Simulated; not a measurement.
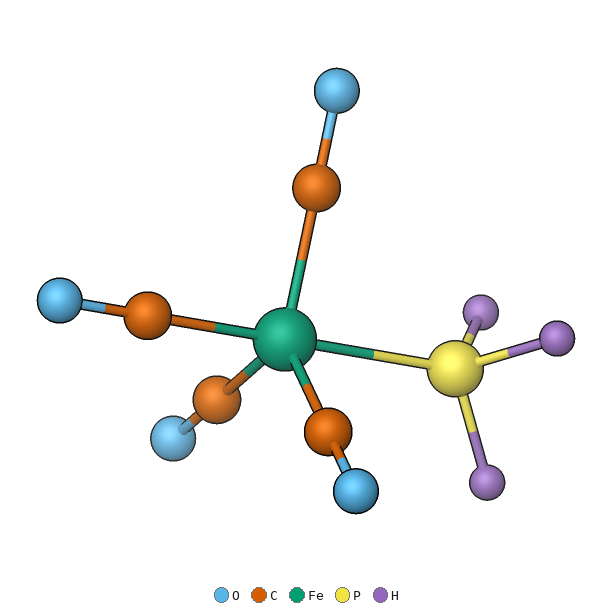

The structure as it stands in the input.

Input:

```yaml
crystal:
  periodic: [false, false, false]
  atoms:
    - {symbol: O, position_ang: [0.448972, -0.095033, 2.921562]}
    - {symbol: C, position_ang: [0.423838, 0.061908, 1.789462]}
    - {symbol: Fe, position_ang: [0.386870, 0.306624, 0.025601]}
    - {symbol: P, position_ang: [-1.337348, -1.059536, -0.088256]}
    - {symbol: C, position_ang: [-0.625974, 1.593137, -0.675484]}
    - {symbol: O, position_ang: [-1.275012, 2.419665, -1.125490]}
    - {symbol: C, position_ang: [1.291270, -0.793828, -1.043764]}
    - {symbol: O, position_ang: [1.872771, -1.498983, -1.730411]}
    - {symbol: C, position_ang: [1.774677, 1.407826, 0.118822]}
    - {symbol: O, position_ang: [2.664729, 2.114329, 0.178869]}
    - {symbol: H, position_ang: [-2.525358, -0.723929, 0.593507]}
    - {symbol: H, position_ang: [-1.198557, -2.381321, 0.383316]}
    - {symbol: H, position_ang: [-1.900888, -1.350871, -1.347746]}
basis:
  gaussian: {orbitals: "6-31G*"}
hamiltonian: {xc: {name: PBE}, dispersion: d3bj}
md: {timestep: 2 fs, n_steps: 30, ensemble: nvt_nose_hoover, temperature: 700, initial_velocities: maxwell_boltzmann, seed: 526}
```

It was started with:

```sh
dft run in.yaml --threads 4 --pin off --events-out ev --progress --plain --max-ram 66560MiB --backend cpu
```

Result (its end):

```
mean field -56035.01478664 eV, -2059.2488115117 hartree, gradient 1.7e-5 eV, S^2 0.000000; 0 other end points of the search recorded, 0 dependent functions left out
the calculation of the forces begins
reference -56035.01485327 eV, -2059.2488139603 hartree; 50, 50 occupied and 131, 131 virtual orbitals, 1904 factors
md step    29: t =    58.00 fs  T =   306.4 K  F+E_penalty+E_count = -56035.50579752 eV  E_kin = 0.435707 eV  conserved = -56035.14144002 eV  (37 SCF iters, 29 dispersion substeps)
these checks for a lower state are left out or cut short: starts, cluster_reference, orbital_swaps, neighbouring_geometries, increment
1904 factors; their error is unknown
mean field -56035.23615977 eV, -2059.2569468243 hartree, gradient 1.1e-5 eV, S^2 0.000000; 0 other end points of the search recorded, 0 dependent functions left out
the calculation of the forces begins
reference -56035.23622658 eV, -2059.2569492794 hartree; 50, 50 occupied and 131, 131 virtual orbitals, 1904 factors
1904 factors; their error is unknown
mean field -56035.23615977 eV, -2059.2569468243 hartree, gradient 1.1e-5 eV, S^2 0.000000; 1 other end points of the search recorded, 0 dependent functions left out
the calculation of the forces begins
reference -56035.23622658 eV, -2059.2569492794 hartree; 50, 50 occupied and 131, 131 virtual orbitals, 1904 factors
md step    30: t =    60.00 fs  T =   449.2 K  F+E_penalty+E_count = -56035.72684993 eV  E_kin = 0.638753 eV  conserved = -56035.16450951 eV  (26 SCF iters, 29 dispersion substeps)
Total energy: -56035.72691674 eV, -2059.2749818102 hartree
Atom 0 at     0.485793    -0.201087     2.990421 Å, force     0.450901     0.423261    -1.697207 eV/Å
Atom 1 at     0.571253    -0.003498     1.820289 Å, force    -0.969645    -0.842701     1.978040 eV/Å
Atom 2 at     0.445073     0.237224     0.072024 Å, force    -0.852583     0.394561     1.223029 eV/Å
Atom 3 at    -1.440419    -1.004119    -0.115041 Å, force    -0.214030     0.002496     0.542905 eV/Å
Atom 4 at    -0.412232     1.482022    -0.755657 Å, force    -1.787848     2.118922    -0.469120 eV/Å
Atom 5 at    -0.951306     2.433496    -1.216821 Å, force     0.656590    -1.221073     0.201521 eV/Å
Atom 6 at     1.302252    -0.748373    -0.994167 Å, force     0.179788    -1.471978    -0.336552 eV/Å
Atom 7 at     1.750687    -1.541710    -1.707819 Å, force     0.899521    -0.745991    -1.129929 eV/Å
Atom 8 at     1.636832     1.460272     0.136503 Å, force    -0.475480    -0.342958     0.016232 eV/Å
Atom 9 at     2.274514     2.413099     0.068901 Å, force     1.551413     1.512307     0.085914 eV/Å
Atom 10 at    -2.236444    -1.296227     1.112467 Å, force     0.548934     0.139499    -1.110332 eV/Å
Atom 11 at    -1.399968    -2.311030    -0.747088 Å, force    -0.104124     0.429098     0.324328 eV/Å
Atom 12 at    -2.428585    -0.370192    -0.955310 Å, force     0.116561    -0.395443     0.371172 eV/Å
Dipole moment:    -0.628744    -0.464136    -0.091032 e Å
```

Self-consistency was reached.

Timing: the run behind this (13 atoms in its input) took 86 s (wall time) on 4 threads of AMD EPYC 7R13. The host was shared, and the program was a development build.
